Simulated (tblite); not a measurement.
**Relaxed scan of C2H6BBr2Si (charge −1)**

The run: relaxed scan of C2H6BBr2Si, charge −1. Method and program: GFN2-xTB relaxed scan under a harmonic restraint, gas phase (tblite 0.8.0).

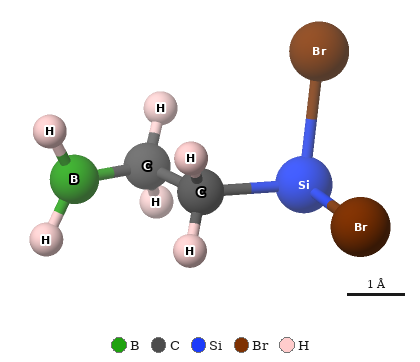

Figure 1. The structure (ball-and-stick view, seen at a tilt).

## Input
```
{"job": {"xc": "GFN2-xTB", "basis": "xTB", "coordinate": [["t", [5, 2, 4, 3], 0.3333333333333333], ["t", [2, 4, 5, 3], 0.3333333333333333], ["t", [4, 5, 2, 3], 0.3333333333333333]], "kind": "drive"}, "charge": -1, "multiplicity": 1}
B     -1.906656    -0.020047     0.297887
C     -0.715535     0.782682    -0.287224
C      0.279221    -0.392229    -0.188341
Si     2.006707     0.178168    -0.851057
Br     2.722499     1.374830     1.094966
Br     3.125723    -1.925190    -0.445822
H     -2.097129    -0.055716     1.457802
H     -2.576077    -0.684447    -0.407863
H     -0.337935     1.621406     0.300410
H     -0.777197     1.106490    -1.329212
H      0.333955    -0.761421     0.842260
H     -0.056376    -1.225212    -0.815192
```

The first line tells a small driver script what to run in tblite; the rest is the geometry in Å.

Launched with:
```bash
OMP_NUM_THREADS=1 python <driver script> task.json out
```

## The program's output
```
point  coordinate     E/eV
  0     48.900     -510.29037
  1     55.900     -510.11401
```

## Summary

- outcome: converged
- hardware: 1 CPU thread, shared host
- peak memory: 0.18 GiB

Timing: the tblite run behind this (12 atoms in its input) took 0.49 s (wall time) on one thread of AMD EPYC 7B13. The machine was shared, so the time is rough.
